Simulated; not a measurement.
**Ca2LaP3: what a guessed cell relaxes into**

The task: take a trial cell of Ca2LaP3 to zero force and stress.

Computed with an electronic-structure code (DFT PBE, scalar-relativistic, plane waves, PAW, unless a step's input says otherwise).

**1. The starting structure**

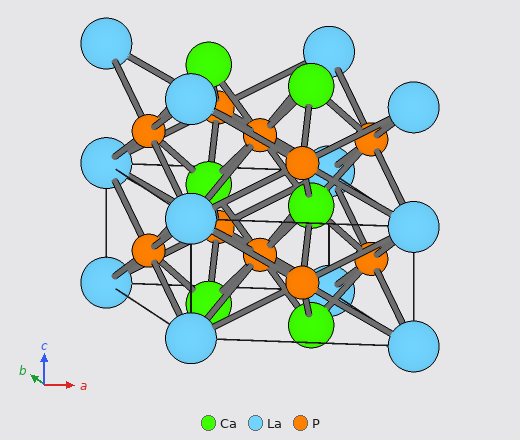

The starting structure, seen slightly off an axis (calcium green, lanthanum blue, phosphorus orange). 1×1×2 cells are drawn. Atoms on the faces are drawn again on the opposite ones.

As a file:

```xyz
6
Lattice="6.5749 0.0000 0.0000 -3.2874 5.6940 0.0000 0.0000 0.0000 3.6284" Properties=species:S:1:pos:R:3 pbc="T T T"
Ca    0.0000    3.7960    0.0000
Ca    3.2874    1.8980    0.0000
La    0.0000    0.0000    0.0000
P     3.2874    0.0000    1.8142
P     1.6437    2.8470    1.8142
P    -1.6437    2.8470    1.8142
```

A structure generator made this guess: species swapped into a database cell of ErB2Ru3 (P6/mmm, No. 191), with La on the Er sites, Ca on the B sites and P on the Ru sites. Lengths come from tabulated atomic sizes and are only a guess.

**2. Probe: one point on a coarse mesh**

input.yaml reads:

```yaml
crystal:
  lattice:
    - [6.57488365, 0.0, 0.0]
    - [-3.28744182, 5.69401627, 0.0]
    - [0.0, 0.0, 3.62839282]
  atoms:
    - { symbol: Ca, position: [0.33333333, 0.66666667, 0.0] }
    - { symbol: Ca, position: [0.66666667, 0.33333333, 0.0] }
    - { symbol: La, position: [0.0, 0.0, 0.0] }
    - { symbol: P, position: [0.5, 0.0, 0.5] }
    - { symbol: P, position: [0.5, 0.5, 0.5] }
    - { symbol: P, position: [0.0, 0.5, 0.5] }
basis:
  ecutwfc: 420
kpoints:
  mp_grid: { grid: [3, 3, 6] }
hamiltonian:
  xc: pbe
scf:
  occupations: { method: gaussian, width: 0.1 }
  lower_state_search: "off"
output:
  forces: true
  stress: true
  eigenvalues: true
```

Started as:

```console
$ dft run input.yaml --threads 1 --pin off --max-ram 2048MiB --backend cpu --events-out ev --progress --plain --runs-dir out
```

The log of the run, cut to the lines that bear on the results:

```text
[...]
SCF converged after 8 iterations
Free energy (F): -12152.674044 eV
[...]
E sigma→0 (E₀):  -12152.668938 eV
Entropy (-TS):   -0.010212 eV (-1.702 meV/atom)
Fermi energy:    9.036994 eV
[...]
--- Forces (eV/Å), atoms counted from 1 ---
  atom   1  Ca    -0.00000000    -0.00000000     0.00000000
  atom   2  Ca     0.00000000     0.00000000     0.00000000
  atom   3  La     0.00000000     0.00000000     0.00000000
  atom   4  P      0.00000000     0.00000000     0.00000000
  atom   5  P     -0.00000000     0.00000000     0.00000000
  atom   6  P     -0.00000000     0.00000000     0.00000000
[...]
--- Stress (GPa, compression-positive) ---
        3.561306       0.000000       0.000000
        0.000000       3.561306       0.000000
        0.000000       0.000000      20.041437
  P = ⅓ Tr σ = 9.0547 GPa (90.547 kbar)
--- Band table (eV; the first three rows and the last of 12) ---
[...]
```

Run time: 2.9 s. Hardware: 1 thread of INTEL XEON PLATINUM 8581C at 2.30GHz (Emerald Rapids), shared host; peak memory 0.45 GiB.

Read-out: pressure 9.1 GPa, largest force 0.00 eV/Å, gap on this mesh none (metal). A guess like this is first relaxed loosely on the coarse mesh.

[end of part 1 of 3]
